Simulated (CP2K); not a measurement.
# SiH2S2 (SMILES [SiH2]1SS1): AM1

What is the energy difference between two shapes of SiH2S2 at AM1? 

The calculation is run with CP2K 2026.2.

2 further runs of the same task are left out: 2 set aside as unsound or not needed.

### 1 The structure to begin with

SiH2S2: 5 atoms, total charge 0, spin state singlet. SMILES: `[SiH2]1SS1`. The shape is that of a GFN2-xTB optimisation.

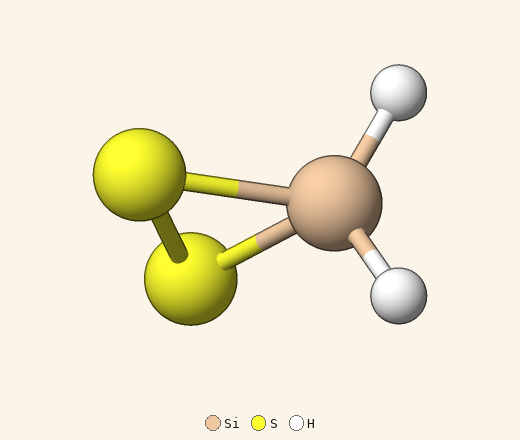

Viewed from a chosen angle; silicon light orange, sulfur yellow, hydrogen white.

### 2 Energy and forces at AM1

job.inp reads:

```
&FORCE_EVAL
  METHOD Quickstep
  &DFT
    CHARGE 0
    MULTIPLICITY 1
    &QS
      METHOD AM1
      EPS_DEFAULT 1.0E-10
      &SE
        &COULOMB
          CUTOFF [angstrom] 50
          RC_RANGE [angstrom] 0
        &END
        &EXCHANGE
          CUTOFF [angstrom] 50
          RC_RANGE [angstrom] 0
        &END
      &END
    &END
    &POISSON
      PERIODIC NONE
      POISSON_SOLVER ANALYTIC
    &END
    &SCF
      SCF_GUESS ATOMIC
      EPS_SCF 1.0E-06
      MAX_SCF 100
      ADDED_MOS 2
      &DIAGONALIZATION
        ALGORITHM STANDARD
      &END
      &MIXING
        METHOD DIRECT_P_MIXING
        ALPHA 0.4
      &END
    &END
    &PRINT
      &MOMENTS
        PERIODIC F
        REFERENCE COM
        MAX_MOMENT 1
      &END
      &MO ON
        ENERGIES T
        OCCUPATION_NUMBERS T
        NDIGITS 6
        &EACH
          QS_SCF 0
        &END
        ADD_LAST NUMERIC
      &END
      &HIRSHFELD OFF
      &END
    &END
  &END
  &SUBSYS
    &CELL
      ABC [angstrom] 12.4 12.8 12.7
      PERIODIC NONE
    &END
    &COORD
      Si     5.432840     6.573555     6.315455
      S      7.422880     6.019415     6.819815
      S      5.774500     4.992125     7.695295
      H      4.999560     6.150665     5.004705
      H      4.977120     7.807875     6.910655
    &END
  &END
  &PRINT
    &FORCES ON
    &END
  &END
&END

&GLOBAL
  PROJECT_NAME job
  RUN_TYPE ENERGY_FORCE
  PRINT_LEVEL MEDIUM
&END
```

Started as:

```bash
$ OMP_NUM_THREADS=1 cp2k.psmp -i job.inp > job.out 2>&1
```

Output:

```text
CP2K| version string:                                       CP2K version 2026.2
[...]
 GLOBAL| Method name                                                        CP2K
[...]
 GLOBAL| Run type                                                   ENERGY_FORCE
[...]
                             - Atoms:                                          5
[...]
                             - Spherical basis functions:                     14
[...]
 Number of electrons:                                                         18
[...]
     1 P_Mix/Diag. 0.40E+00    0.0     0.76095877       -16.2667633300 -1.63E+01
[...]
    16 DIIS/Diag.  0.19E-06    0.0     0.00000043       -18.3087469430 -1.14E-11
  *** SCF run converged in    16 steps ***
  Core-core repulsion energy [eV]:                            668.48254892121747
  Core Hamiltonian energy [eV]:                              -791.94262163921019
  Two-electron integral energy [eV]:                         -749.49253656371741
  Electronic energy [eV]:                                   -1166.68888992106895
  Total energy [eV]:                                         -498.20634099985148
  Atomic reference energy [eV]:                               500.23668223298074
  Heat of formation [kcal/mol]:                                46.82078483125643
[...]
 SE_DIPOLE| Moment [Debye]          1.87152739      -1.71543447       1.51327492
 SE_DIPOLE| Derivative [a.u.]       0.00000000       0.00000000       0.00000000
 ENERGY| Total FORCE_EVAL ( QS ) energy [hartree]            -18.308746943048853
 FORCES| Atomic forces [hartree/bohr]
 FORCES|   Atom     x               y               z               |f|
 FORCES|      1 -3.77015577E-02  3.45402335E-02 -3.03539558E-02   5.94625749E-02
 FORCES|      2  5.57069966E-02 -3.46402553E-03  3.65002300E-03   5.59338146E-02
 FORCES|      3 -6.04783042E-03 -4.20231409E-02  3.64832542E-02   5.59781070E-02
 FORCES|      4 -5.98011924E-03  3.80845948E-03 -6.82696560E-03   9.84244121E-03
 FORCES|      5 -5.97748930E-03  7.13847346E-03 -2.95235575E-03   9.76752712E-03
 FORCES| Sum    -2.22044605E-16 -2.15105711E-16 -6.93889390E-18
 FORCES| Total atomic force                                       3.09228753E-16
[...]
```

Run time: 0.4 s. Hardware: 1 thread of Arm Neoverse N1, shared host; peak memory 0.14 GiB.

### 3 The distorted shape at the same level

mol.inp reads:

```
&FORCE_EVAL
  METHOD QUICKSTEP
  &DFT
    # Quickstep
    &QS
      METHOD AM1
      EPS_DEFAULT 1.0E-10
      &SE
        &COULOMB
          CUTOFF [angstrom] 50
          RC_RANGE [angstrom] 0
        &END COULOMB
        &EXCHANGE
          CUTOFF [angstrom] 50
          RC_RANGE [angstrom] 0
        &END EXCHANGE
      &END SE
    &END QS
    &POISSON
      PERIODIC NONE
      POISSON_SOLVER ANALYTIC
    &END POISSON
    # self-consistent field
    &SCF
      SCF_GUESS ATOMIC
      EPS_SCF 1.0E-06
      MAX_SCF 100
      ADDED_MOS 2
      &DIAGONALIZATION
        ALGORITHM STANDARD
      &END DIAGONALIZATION
      &MIXING
        METHOD DIRECT_P_MIXING
        ALPHA 0.4
      &END MIXING
    &END SCF
    # extra output
    &PRINT
      &MOMENTS
        PERIODIC F
        REFERENCE COM
        MAX_MOMENT 1
      &END MOMENTS
      &MO ON
        ENERGIES T
        OCCUPATION_NUMBERS T
        NDIGITS 6
        &EACH
          QS_SCF 0
        &END EACH
        ADD_LAST NUMERIC
      &END MO
      &HIRSHFELD OFF
      &END HIRSHFELD
    &END PRINT
  &END DFT
  # atoms, cell and kinds
  &SUBSYS
    &CELL
      ABC 12.5 12.8 12.7
      PERIODIC NONE
    &END CELL
    &COORD
      Si     5.400749     6.610636     6.262376
      S      7.477241     5.980644     6.738793
      S      5.770971     5.002938     7.694481
      H      5.022759     6.161540     5.005519
      H      5.030875     7.797063     6.942844
    &END COORD
  &END SUBSYS
  # extra output
  &PRINT
    &FORCES ON
    &END FORCES
  &END PRINT
&END FORCE_EVAL

&GLOBAL
  PROJECT mol
  RUN_TYPE ENERGY_FORCE
  PRINT_LEVEL MEDIUM
&END GLOBAL
```

Started as:

```bash
$ OMP_NUM_THREADS=1 cp2k.psmp mol.inp > mol.out
```

Output:

```text
CP2K| version string:                                       CP2K version 2026.2
[...]
 GLOBAL| Method name                                                        CP2K
[...]
 GLOBAL| Run type                                                   ENERGY_FORCE
[...]
                             - Atoms:                                          5
[...]
                             - Spherical basis functions:                     14
[...]
 Number of electrons:                                                         18
[...]
     1 P_Mix/Diag. 0.40E+00    0.0     0.73724998       -16.2819834437 -1.63E+01
[...]
    21 DIIS/Diag.  0.18E-06    0.0     0.00000056       -18.3153420117 -9.91E-13
  *** SCF run converged in    21 steps ***
  Core-core repulsion energy [eV]:                            657.97835061078467
  Core Hamiltonian energy [eV]:                              -791.46786441398388
  Two-electron integral energy [eV]:                         -729.79257628380333
  Electronic energy [eV]:                                   -1156.36415255588554
  Total energy [eV]:                                         -498.38580194510087
  Atomic reference energy [eV]:                               500.23668223298074
  Heat of formation [kcal/mol]:                                42.68231679148473
[...]
 SE_DIPOLE| Moment [Debye]          2.14963813      -1.97014511       1.67668408
 SE_DIPOLE| Derivative [a.u.]       0.00000000       0.00000000       0.00000000
 ENERGY| Total FORCE_EVAL ( QS ) energy [hartree]            -18.315342011723146
 FORCES| Atomic forces [hartree/bohr]
 FORCES|   Atom     x               y               z               |f|
 FORCES|      1 -8.76071151E-03  1.87853466E-02 -2.18702230E-03   2.08428016E-02
 FORCES|      2  2.60991243E-02 -6.52432271E-03  5.66157278E-03   2.74915348E-02
 FORCES|      3  4.80194922E-03 -2.66740104E-02  2.25450423E-02   3.52539427E-02
 FORCES|      4 -1.32597707E-02 -1.28321815E-03 -2.54768721E-02   2.87495944E-02
 FORCES|      5 -8.88059137E-03  1.56962046E-02 -5.42720665E-04   1.80424579E-02
 FORCES| Sum    -3.05311332E-16  4.51028104E-17  3.19189120E-16
 FORCES| Total atomic force                                       4.43994332E-16
[...]
```

Wall time 0.4 s (1 thread of Arm Neoverse N1, shared host); peak memory 0.14 GiB.

### 4 What came out

Level: AM1.

```
                                                  quantity          value
                                 first shape: total energy   -18.30875 Eh
                                first shape: dipole moment         2.96 D
                                  first shape: HOMO energy       -9.10 eV
                                  first shape: LUMO energy       -2.93 eV
                                first shape: HOMO–LUMO gap        6.17 eV
    first shape: heat of formation at this unrelaxed shape  46.8 kcal/mol
                     first shape: largest force on an atom     3.058 eV/Å
                             distorted shape: total energy   -18.31534 Eh
                            distorted shape: dipole moment         3.36 D
                              distorted shape: HOMO energy       -9.05 eV
                              distorted shape: LUMO energy       -2.78 eV
                            distorted shape: HOMO–LUMO gap        6.27 eV
distorted shape: heat of formation at this unrelaxed shape  42.7 kcal/mol
                 distorted shape: largest force on an atom     1.813 eV/Å
                    energy change with the atoms displaced      -0.179 eV
```

In words: With the atoms displaced the energy falls by 0.18 eV (17.3 kJ/mol). The first shape isn't relaxed at this level, so the change isn't measured from a minimum. The largest force (first shape) is 3.06 eV/Å: the shape isn't a stationary point for this species at this level.
